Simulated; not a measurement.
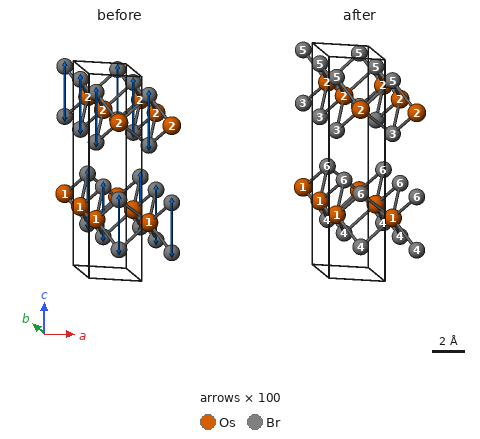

The structure of crystalline OsBr2 (built on the 2H molybdenite_194 type) (coarse preliminary run) before (left) and after (right) a relaxation, at one scale. The blue arrows give the displacements (the part carried along by the change of the cell is left out), magnified 100 times.

A ball-and-stick model of the cell of the calculation, repeated 2 × 3 × 1 with one cell outlined, seen slightly off an axis.

Case: 2H molybdenite type (P6_3/mmc, No. 194).

Level of theory: DFT PBE, scalar-relativistic, plane waves, PAW. Settings: plane-wave cutoff 420 eV; k-point mesh 6 × 6 × 2; occupations gaussian; smearing width 0.1 eV; collinear spin; cell and atoms relaxed; force threshold 0.04 eV/Å; at most 70 steps.

### Summarise the run.

The largest moves relative to the cell, 0.036 Å, are those of Br3, Br4, Br5 and Br6. Br5 goes along −c. Os stays in place. The volume changes by +22.0 %, with a = b 3.434 → 3.642 Å (+6.1 %), c 13.358 → 14.482 Å (+8.4 %). Near-neighbour distances that change, for instance: Os1–Br4 2.571 → 2.728 Å. The space group stays P6_3/mmc (No. 194). Over 4 accepted moves (6 points after the start) the energy falls by 0.602 eV per cell of the calculation. The largest force component goes from 0.81 to 0.0029 eV/Å. Pressure: 7.41 GPa at the start and 0.05 GPa at the end. The line search rejected the trial step at point 2 of the run, counted from 0. The SCF was repeated once at an unchanged geometry on a basis and grid sized afresh for the cell, which shifted the energy by 6.7 meV per cell of the calculation at most.

The PBE cell relaxation behind this (6 atoms in its input) took 59 s of wall time on one thread of Arm Neoverse V2, with a peak memory of 0.47 GiB. The command was `dft run input.yaml --threads 1 --pin off --max-ram 2560MiB --backend cpu --events-out ev --progress --plain --runs-dir out`. The host was shared, and the program was a development build.
